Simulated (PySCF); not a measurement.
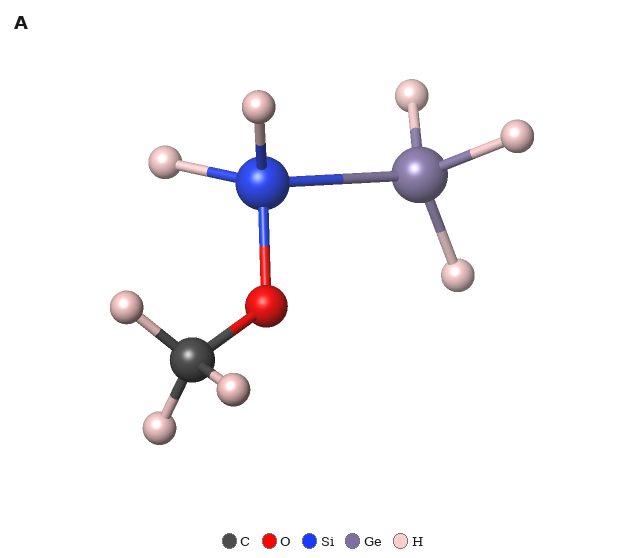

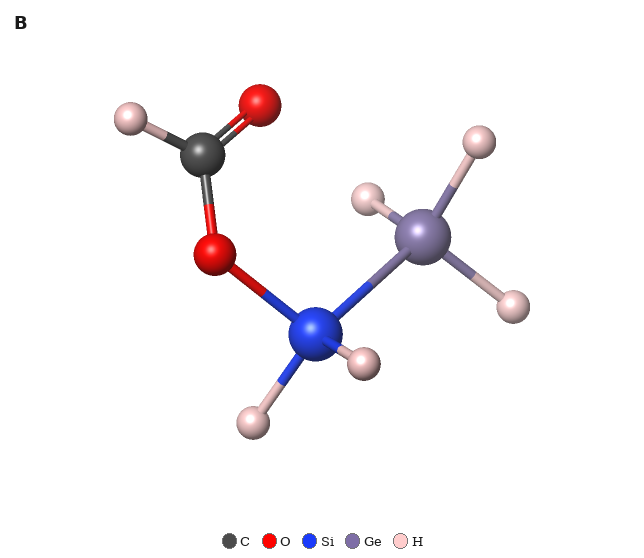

Two related species, optimised with GFN2-xTB; properties computed with PySCF 2.14.0. Both: charge 0, singlet.

Identify both.

A is CH8GeOSi, B is CH6GeO2Si.

Compare them. With PBE0/def2-SVPD: dipole moment (D), HOMO–LUMO gap (eV), HOMO energy (Kohn–Sham orbital) (eV), lowest vertical singlet excitation (eV), mean static polarisability (bohr³). With GFN2-xTB: mean Si–Ge length (Å), mean Si–H length (Å), mean Si–O length (Å).

```tsv
quantity	A	B
dipole moment (D)	1.72	1.85
HOMO–LUMO gap (eV)	7.92	7.74
HOMO energy (Kohn–Sham orbital) (eV)	−8.23	−8.22
lowest vertical singlet excitation (eV)	6.52	5.82
mean static polarisability (bohr³)	76.8	76.4
mean Si–Ge length (Å)	2.313	2.326
mean Si–H length (Å)	1.470	1.461
mean Si–O length (Å)	1.618	1.685
```

Each is one conformer, and no frequency run is at hand to confirm it as a minimum.

The geometry is semi-empirical. Around Ge, Si such bond lengths and angles can be off by a tenth of an ångström or more and by several degrees, and values that hang on the shape move with them.

Of two timed runs behind this (TDDFT PBE0/def2-SVPD; inputs of 11 to 12 atoms), the shorter needed 36 s of wall time and the longer 42 s, on one thread of Arm Neoverse N1. The hosts were shared with other jobs, which can slow a run.
